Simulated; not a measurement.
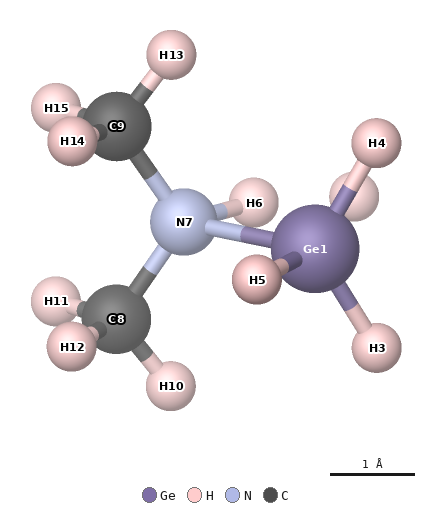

Starting structure of C2H11GeN. A ball-and-stick model, seen at a tilt.

The reaction that was planned forms Ge1–N7, H2–H6 and breaks Ge1–H2, H6–N7 (atoms numbered from 1 in input order).

The calculation used RKS PBE0-D4/def2-SVP.

Input
```yaml
crystal:
  periodic: [false, false, false]
  atoms:
    - {symbol: Ge, position_ang: [-0.098000, 1.556700, -0.655600]}
    - {symbol: H, position_ang: [-1.519300, 0.062800, -1.797400]}
    - {symbol: H, position_ang: [0.469600, 1.608000, -2.024000]}
    - {symbol: H, position_ang: [-1.423200, 2.170400, -0.401700]}
    - {symbol: H, position_ang: [0.909300, 2.175900, 0.305100]}
    - {symbol: H, position_ang: [-0.891600, -0.473900, -0.883200]}
    - {symbol: N, position_ang: [-0.088600, -0.312500, 0.002200]}
    - {symbol: C, position_ang: [1.158800, -1.025400, -0.184600]}
    - {symbol: C, position_ang: [-0.629600, -0.498300, 1.333400]}
    - {symbol: H, position_ang: [1.476600, -0.906100, -1.219700]}
    - {symbol: H, position_ang: [1.027700, -2.090300, 0.021800]}
    - {symbol: H, position_ang: [1.939300, -0.633800, 0.476100]}
    - {symbol: H, position_ang: [-1.598800, -0.004000, 1.387300]}
    - {symbol: H, position_ang: [0.033000, -0.068800, 2.091800]}
    - {symbol: H, position_ang: [-0.765100, -1.560900, 1.548400]}
basis:
  gaussian: {orbitals: def2-SVP}
hamiltonian: {xc: pbe0, dispersion: d4}
relax: {f_tol: 0.04, max_steps: 150, escape_saddle: false, constraints: [{distance: [0, 6]}, {distance: [1, 5]}, {distance: [0, 1]}, {distance: [5, 6]}]}
```

Launched with:
```bash
dft run in.yaml --threads 8 --pin off --events-out ev --progress --plain --max-ram 19148MiB
```

Where does the constrained relaxation end?

The energy falls by 8.90 kJ/mol in 4 geometry steps. The largest force component left free by the constraints goes from 0.8 to 0.018 eV/Å. H12 moves most after the best rigid fit: 0.14 Å. By element the largest moves are H 0.14 Å, C 0.03 Å, N 0.02 Å, Ge 0.02 Å. Among the contacts that change: Ge1–H3 1.482 → 1.527 Å, Ge1–H5 1.523 → 1.566 Å, C8–H10 1.089 → 1.102 Å, C8–H12 1.095 → 1.103 Å. Among the angles between lasting bonds that change: H5–Ge1–N7 99.8° → 96.3°, C8–N7–C9 112.1° → 115.0°, H3–Ge1–N7 109.7° → 112.3°. Cost: 9 s on 8 threads of Arm Neoverse V2 (shared host).

History of the run:

```tsv
step	E − E(0), kJ/mol	largest force component, eV/Å
0	0.00	0.7972
1	-7.61	0.1862
2	-8.51	0.0809
3	-8.81	0.0894
4	-8.90	0.0183
```

Final geometry:

```xyz
15

Ge   -0.0981    1.5417   -0.6500
H    -1.5191    0.0511   -1.7966
H     0.5135    1.6649   -2.0439
H    -1.4294    2.2407   -0.3833
H     0.9444    2.0987    0.3766
H    -0.8842   -0.4671   -0.8768
N    -0.0832   -0.3254    0.0138
C     1.1706   -1.0284   -0.2090
C    -0.6542   -0.4905    1.3414
H     1.4138   -0.9977   -1.2829
H     1.0705   -2.0840    0.0901
H     2.0052   -0.5840    0.3587
H    -1.6795   -0.0879    1.3438
H    -0.0654    0.0278    2.1168
H    -0.7048   -1.5600    1.6011
```

The end point in the same view:

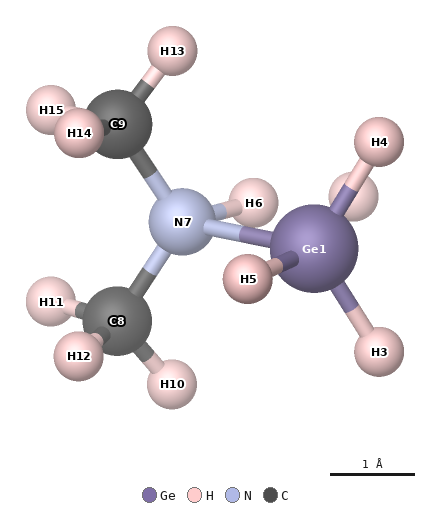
